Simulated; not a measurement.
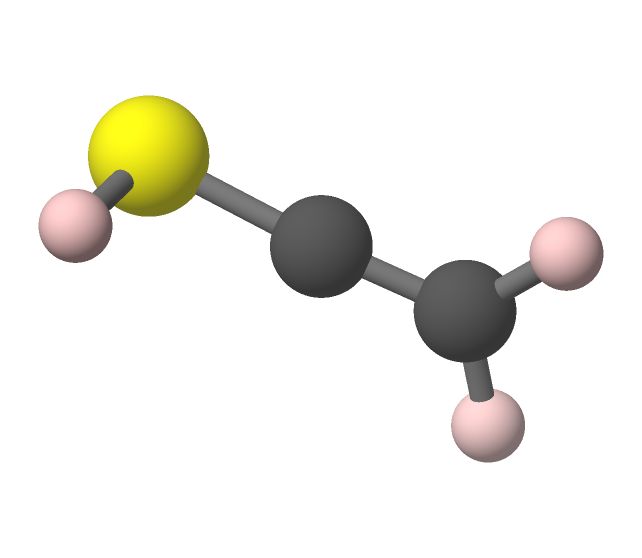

Rendered structure (ball-and-stick style). Every bond is drawn as one stick, whatever its order. Colours: carbon dark grey, sulfur yellow, hydrogen pink.

The species has charge +1 and is a spin singlet. Computed geometry: PBE0-D4/def2-TZVP optimisation. No frequency run is at hand to confirm it as a minimum.

Question: Which formula does it have?

Answer: C2H3S(+), 6 atoms: 2 carbon, 3 hydrogen and 1 sulfur.

Question: How many sets of symmetry-equivalent atoms are there?

Answer: 5: 1 C, 1 C, 1 S, 2 H, 1 H.

Question: How many bonds of each kind are drawn?

Answer: 2 C–H, 1 C–C, 1 C–S, 1 S–H. Sticks follow a distance rule.

The PBE0-D4/def2-TZVP run behind this (6 atoms in its input) needed 15 s of wall time on 2 threads of Intel Xeon at 2.6 GHz. The host was shared, so the time is rough. The program was a development build.
